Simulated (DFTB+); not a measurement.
# Geometry relaxation, with input and output: C6H12Cl4Si4 (part 1 of 3)

- system: C6H12Cl4Si4, SMILES Cl[Si@]12C[Si@]3(Cl)C[Si@](Cl)(C1)C[Si@](Cl)(C2)C3
- method: GFN1-xTB, R-SCC, dispersion built in (DFTB+ 25.1)

The geometry comes from this level: GFN2-xTB.

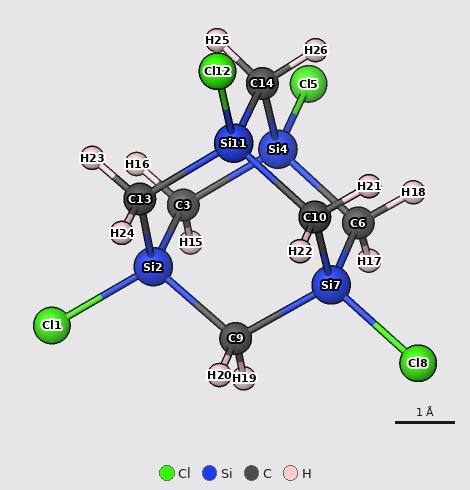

**Figure 1.** The starting structure (ball-and-stick view, seen at a tilt; atoms are numbered from 1 in the order of the input).

**Input file (dftb_in.hsd)**
```
# GFN1-XTB geometry optimisation
Geometry = xyzFormat {
  <<< "input.xyz"
}
Driver = GeometryOptimisation {
  Optimiser = LBFGS {}
  MaxSteps = 300
  Convergence {
    GradElem = 3e-05
  }
  AppendGeometries = Yes
}
Hamiltonian = xTB {
  Method = "GFN1-xTB"
  SCCTolerance = 1e-08
  Filling = Fermi {
    Temperature [Kelvin] = 300
  }
}
Analysis {
  PrintForces = Yes
}
Options {
  WriteResultsTag = Yes
}
ParserOptions {
  ParserVersion = 14
}
```

**File input.xyz**
```
26

Cl    -3.958350     0.104350     0.009330
Si    -1.922420     0.050410     0.004260
C     -1.217650     1.720010    -0.573960
Si     0.684520     1.698540    -0.586800
Cl     1.409200     3.497440    -1.208930
C      1.266940     0.311990    -1.751750
Si     0.602260    -1.381130    -1.194740
Cl     1.239530    -2.844260    -2.460270
C     -1.298580    -1.308930    -1.171240
C      1.218140    -1.720050     0.572930
Si     0.635310    -0.367820     1.777430
Cl     1.308570    -0.757280     3.659720
C     -1.265970    -0.312810     1.752480
C      1.297410     1.309620     1.171540
H     -1.591910     1.954950    -1.568760
H     -1.574370     2.517640     0.075150
H      0.940640     0.521650    -2.768830
H      2.354740     0.289490    -1.785690
H     -1.674800    -1.129820    -2.176870
H     -1.701880    -2.273770    -0.869010
H      2.305040    -1.779710     0.581360
H      0.863020    -2.692720     0.908640
H     -1.623920     0.444610     2.447490
H     -1.668150    -1.259180     2.109540
H      0.986940     2.098240     1.854580
H      2.385750     1.308560     1.192410
```

Launch command:
```bash
dftb+ > dftb.out
```

**What the program printed**
```
|  DFTB+ development version (commit: a23bfb2)

Reading input file 'dftb_in.hsd'
Parser version: 14

--------------------------------------------------------------------------------

Processed input in HSD format written to 'dftb_pin.hsd'

Starting initialization...
--------------------------------------------------------------------------------
OpenMP threads:              1
Chosen random seed:          503452900
Current stacksize:           unlimited
Mode:                        Geometry optimisation relaxation
Self consistent charges:     Yes
SCC-tolerance:                 0.100000E-07
Max. scc iterations:                    100
Shell resolved Hubbard:      Yes
Spin polarisation:           No
Nr. of up electrons:            40.000000
Nr. of down electrons:          40.000000
Periodic boundaries:         No
Electronic solver:           Relatively robust
Mixer:                       Broyden mixer
Mixing parameter:                  0.200000
Nr. of chrg. vec. in memory:            100
Max. SCC-cycles:                        100
Max. nr. of geometry steps:             300
tblite library version:      0.3.0
-> parametrization:          GFN1-xTB
-> repulsion:                Yes
-> dispersion:               Yes
-> halogen bonding:          Yes
-> electrostatics:           Yes
   -> isotropic:             Yes
   -> anisotropic:           No
   -> third-order:           Yes
Electronic temperature:              0.950045E-03 H      0.258520E-01 eV
Initial charges:             Set automatically (system chrg:   0.000E+00)
Included shells:            Cl:  s, p, d
                            Si:  s, p, d
                             C:  s, p
                             H:  s, s2
Extra options:
                             Mulliken analysis
                             Force calculation
Force type                   original

--------------------------------------------------------------------------------

***  Geometry step: 0

 iSCC Total electronic   Diff electronic      SCC error
    1   -0.44216651E+02    0.00000000E+00    0.13399313E+01
    2   -0.44233637E+02   -0.44216651E+02    0.10188409E+01
    3   -0.44220323E+02   -0.16986055E-01    0.16388878E+00
    4   -0.44242793E+02    0.13313501E-01    0.75462945E-01
    5   -0.44242830E+02   -0.22469783E-01    0.29376145E-01
    6   -0.44244098E+02   -0.36743260E-04    0.76869642E-02
    7   -0.44244090E+02   -0.12682496E-02    0.51682615E-02
    8   -0.44244132E+02    0.87101081E-05    0.92280337E-03
    9   -0.44244133E+02   -0.42400617E-04    0.44717363E-03
   10   -0.44244133E+02   -0.88543514E-06    0.38572680E-04
   11   -0.44244133E+02   -0.26091234E-06    0.18926264E-05
   12   -0.44244133E+02   -0.19502693E-08    0.35563423E-06
   13   -0.44244133E+02   -0.16271429E-11    0.50312254E-07
   14   -0.44244133E+02   -0.13500312E-12    0.56288572E-07
   15   -0.44244133E+02    0.00000000E+00    0.15923887E-07
   16   -0.44244133E+02   -0.71054274E-14    0.44595154E-08

Total Energy:                      -43.8819001282 H        -1194.0873 eV
Extrapolated to 0K:                -43.8819001282 H        -1194.0873 eV
Total Mermin free energy:          -43.8819001282 H        -1194.0873 eV
Force related energy:              -43.8819001282 H        -1194.0873 eV

total energy  -4.3881900E+01 H       energy change -4.3881900E+01 H
gradient norm  3.7185572E-02 H/a0    max. gradient  1.0926889E-02 H/a0
step length    0.0000000E+00 a0      max. step      0.0000000E+00 a0

--------------------------------------------------------------------------------

***  Geometry step: 1

 iSCC Total electronic   Diff electronic      SCC error
    1   -0.44237945E+02    0.00000000E+00    0.50743652E-02
    2   -0.44237953E+02    0.61876802E-02    0.29758398E-02
    3   -0.44237955E+02   -0.79938411E-05    0.12913138E-02
    4   -0.44237955E+02   -0.16043501E-05    0.36051590E-03
    5   -0.44237955E+02   -0.38668357E-06    0.12448896E-03
    6   -0.44237955E+02   -0.51028884E-07    0.43632855E-04
    7   -0.44237955E+02   -0.17978152E-08    0.67541427E-06
    8   -0.44237955E+02   -0.40177639E-09    0.33911631E-06
    9   -0.44237955E+02   -0.14210855E-13    0.39446048E-07
   10   -0.44237955E+02   -0.71054274E-14    0.25263188E-07
   11   -0.44237955E+02    0.00000000E+00    0.84014664E-08

Total Energy:                      -43.8830230510 H        -1194.1178 eV
Extrapolated to 0K:                -43.8830230510 H        -1194.1178 eV
Total Mermin free energy:          -43.8830230510 H        -1194.1178 eV
Force related energy:              -43.8830230510 H        -1194.1178 eV

total energy  -4.3883023E+01 H       energy change -1.1229228E-03 H
gradient norm  2.4627459E-02 H/a0    max. gradient  8.2615906E-03 H/a0
step length    3.7185572E-02 a0      max. step      1.0926889E-02 a0

--------------------------------------------------------------------------------

***  Geometry step: 2

 iSCC Total electronic   Diff electronic      SCC error
    1   -0.44226452E+02    0.00000000E+00    0.10707068E-01
    2   -0.44226489E+02    0.11503249E-01    0.61980802E-02
    3   -0.44226497E+02   -0.37129558E-04    0.25422585E-02
    4   -0.44226498E+02   -0.78380386E-05    0.78435633E-03
    5   -0.44226499E+02   -0.12059962E-05    0.24734489E-03
    6   -0.44226499E+02   -0.25996629E-06    0.11407853E-03
    7   -0.44226499E+02   -0.57802154E-08    0.50002437E-05
    8   -0.44226499E+02   -0.19038708E-08    0.10562788E-05
    9   -0.44226499E+02   -0.46895821E-12    0.11125304E-06
   10   -0.44226499E+02   -0.12079227E-12    0.58066020E-07
   11   -0.44226499E+02   -0.71054274E-14    0.23171802E-07
   12   -0.44226499E+02   -0.71054274E-14    0.52616365E-08

Total Energy:                      -43.8841809371 H        -1194.1493 eV
Extrapolated to 0K:                -43.8841809371 H        -1194.1493 eV
Total Mermin free energy:          -43.8841809371 H        -1194.1493 eV
Force related energy:              -43.8841809371 H        -1194.1493 eV

total energy  -4.3884181E+01 H       energy change -1.1578861E-03 H
gradient norm  1.7733344E-02 H/a0    max. gradient  5.3198052E-03 H/a0
step length    7.7738892E-02 a0      max. step      2.5752831E-02 a0

--------------------------------------------------------------------------------

***  Geometry step: 3

 iSCC Total electronic   Diff electronic      SCC error
    1   -0.44222190E+02    0.00000000E+00    0.32603934E-02
    2   -0.44222193E+02    0.43089453E-02    0.18677187E-02
    3   -0.44222194E+02   -0.37540925E-05    0.78355646E-03
    4   -0.44222194E+02   -0.76956101E-06    0.29005508E-03
    5   -0.44222194E+02   -0.77396763E-07    0.60969842E-04
    6   -0.44222194E+02   -0.30942971E-07    0.16476364E-04
    7   -0.44222194E+02   -0.78949824E-09    0.60864561E-05
    8   -0.44222194E+02   -0.40877524E-10    0.18311894E-06
    9   -0.44222194E+02   -0.12292389E-11    0.38639547E-07
   10   -0.44222194E+02   -0.21316282E-13    0.21592694E-07
   11   -0.44222194E+02   -0.14210855E-13    0.11283923E-07
   12   -0.44222194E+02    0.71054274E-14    0.17034800E-08

Total Energy:                      -43.8845914611 H        -1194.1605 eV
Extrapolated to 0K:                -43.8845914611 H        -1194.1605 eV
Total Mermin free energy:          -43.8845914611 H        -1194.1605 eV
Force related energy:              -43.8845914611 H        -1194.1605 eV

total energy  -4.3884591E+01 H       energy change -4.1052398E-04 H
gradient norm  1.7973641E-02 H/a0    max. gradient  5.6282925E-03 H/a0
step length    4.0124404E-02 a0      max. step      1.1937332E-02 a0

--------------------------------------------------------------------------------

***  Geometry step: 4

 iSCC Total electronic   Diff electronic      SCC error
    1   -0.44213383E+02    0.00000000E+00    0.55180640E-02
    2   -0.44213388E+02    0.88108539E-02    0.40310046E-02
    3   -0.44213388E+02   -0.44713946E-05    0.14594598E-02
    4   -0.44213389E+02   -0.47401236E-06    0.32301478E-03
    5   -0.44213389E+02   -0.41899852E-06    0.85548093E-04
    6   -0.44213389E+02   -0.53511592E-07    0.42383456E-04
    7   -0.44213389E+02   -0.62490102E-09    0.77294084E-05
    8   -0.44213389E+02   -0.17275426E-09    0.30231552E-06
    9   -0.44213389E+02   -0.19205970E-10    0.96575415E-07
   10   -0.44213389E+02   -0.78159701E-13    0.51361676E-07
   11   -0.44213389E+02   -0.71054274E-14    0.14083853E-07
   12   -0.44213389E+02    0.71054274E-14    0.17085897E-08

Total Energy:                      -43.8853728494 H        -1194.1818 eV
Extrapolated to 0K:                -43.8853728494 H        -1194.1818 eV
Total Mermin free energy:          -43.8853728494 H        -1194.1818 eV
Force related energy:              -43.8853728494 H        -1194.1818 eV

total energy  -4.3885373E+01 H       energy change -7.8138830E-04 H
gradient norm  1.4640791E-02 H/a0    max. gradient  4.0899521E-03 H/a0
step length    1.0230687E-01 a0      max. step      2.7649745E-02 a0

--------------------------------------------------------------------------------

***  Geometry step: 5

 iSCC Total electronic   Diff electronic      SCC error
    1   -0.44210321E+02    0.00000000E+00    0.35880118E-02
    2   -0.44210322E+02    0.30682306E-02    0.30080742E-02
    3   -0.44210323E+02   -0.16123707E-05    0.10641441E-02
    4   -0.44210323E+02   -0.42588127E-06    0.27927512E-03
    5   -0.44210323E+02   -0.17462229E-06    0.10721003E-03
    6   -0.44210323E+02   -0.29028207E-07    0.23386860E-04
    7   -0.44210323E+02   -0.11504682E-08    0.70762017E-05
    8   -0.44210323E+02   -0.15560886E-10    0.75199054E-07
    9   -0.44210323E+02   -0.69064754E-11    0.46619659E-07
   10   -0.44210323E+02    0.71054274E-14    0.24263088E-07
   11   -0.44210323E+02   -0.21316282E-13    0.89164871E-08

Total Energy:                      -43.8856569291 H        -1194.1895 eV
Extrapolated to 0K:                -43.8856569291 H        -1194.1895 eV
Total Mermin free energy:          -43.8856569291 H        -1194.1895 eV
Force related energy:              -43.8856569291 H        -1194.1895 eV

total energy  -4.3885657E+01 H       energy change -2.8407967E-04 H
gradient norm  9.1282577E-03 H/a0    max. gradient  2.6713890E-03 H/a0
step length    5.2917454E-02 a0      max. step      1.7289142E-02 a0

--------------------------------------------------------------------------------

***  Geometry step: 6

 iSCC Total electronic   Diff electronic      SCC error
    1   -0.44209774E+02    0.00000000E+00    0.34271307E-02
    2   -0.44209778E+02    0.54903866E-03    0.19260644E-02
    3   -0.44209779E+02   -0.41155785E-05    0.10090550E-02
    4   -0.44209779E+02   -0.10848955E-05    0.21897360E-03
    5   -0.44209779E+02   -0.11101482E-06    0.91077648E-04
    6   -0.44209779E+02   -0.34413645E-07    0.22746702E-04
    7   -0.44209779E+02   -0.84860119E-09    0.52284076E-05
    8   -0.44209779E+02   -0.22822633E-10    0.16773119E-06
    9   -0.44209779E+02   -0.12008172E-11    0.22468401E-07
   10   -0.44209779E+02   -0.14210855E-13    0.12232416E-07
   11   -0.44209779E+02    0.00000000E+00    0.64547143E-08

Total Energy:                      -43.8857680238 H        -1194.1925 eV
Extrapolated to 0K:                -43.8857680238 H        -1194.1925 eV
Total Mermin free energy:          -43.8857680238 H        -1194.1925 eV
Force related energy:              -43.8857680238 H        -1194.1925 eV

total energy  -4.3885768E+01 H       energy change -1.1109468E-04 H
gradient norm  6.0478127E-03 H/a0    max. gradient  1.4667567E-03 H/a0
step length    2.6154847E-02 a0      max. step      8.5820133E-03 a0

--------------------------------------------------------------------------------

***  Geometry step: 7

 iSCC Total electronic   Diff electronic      SCC error
    1   -0.44209872E+02    0.00000000E+00    0.22317367E-02
    2   -0.44209874E+02   -0.93278009E-04    0.12433678E-02
    3   -0.44209875E+02   -0.18779987E-05    0.39456069E-03
    4   -0.44209875E+02   -0.48826629E-06    0.14618340E-03
    5   -0.44209875E+02   -0.38077857E-07    0.39697502E-04
    6   -0.44209875E+02   -0.65680084E-08    0.69127777E-05
    7   -0.44209875E+02   -0.99525721E-10    0.18157424E-05
    8   -0.44209875E+02   -0.17763568E-11    0.25199383E-06
    9   -0.44209875E+02   -0.92370556E-13    0.23971540E-07
   10   -0.44209875E+02   -0.28421709E-13    0.38813690E-08

Total Energy:                      -43.8858219517 H        -1194.1940 eV
Extrapolated to 0K:                -43.8858219517 H        -1194.1940 eV
Total Mermin free energy:          -43.8858219517 H        -1194.1940 eV
Force related energy:              -43.8858219517 H        -1194.1940 eV

total energy  -4.3885822E+01 H       energy change -5.3927990E-05 H
gradient norm  5.3989776E-03 H/a0    max. gradient  1.2007681E-03 H/a0
step length    1.5040316E-02 a0      max. step      3.7951258E-03 a0

--------------------------------------------------------------------------------

***  Geometry step: 8

 iSCC Total electronic   Diff electronic      SCC error
    1   -0.44209994E+02    0.00000000E+00    0.16505454E-02
    2   -0.44209996E+02   -0.11957063E-03    0.90829854E-03
    3   -0.44209996E+02   -0.11231370E-05    0.19154455E-03
    4   -0.44209996E+02   -0.29137407E-06    0.92444168E-04
    5   -0.44209996E+02   -0.19666842E-07    0.11970739E-04
    6   -0.44209996E+02   -0.20603181E-08    0.29666764E-05
    7   -0.44209996E+02   -0.24364510E-10    0.62414565E-06
    8   -0.44209996E+02   -0.98765440E-12    0.32603514E-06
    9   -0.44209996E+02    0.71054274E-14    0.35789422E-07
   10   -0.44209996E+02    0.00000000E+00    0.30028469E-08
```

Cost: the DFTB+ run behind this (26 atoms in its input) took 1.5 s on one thread of Intel Xeon 6975P-C (Granite Rapids). The host was shared with other jobs, which can slow a run.
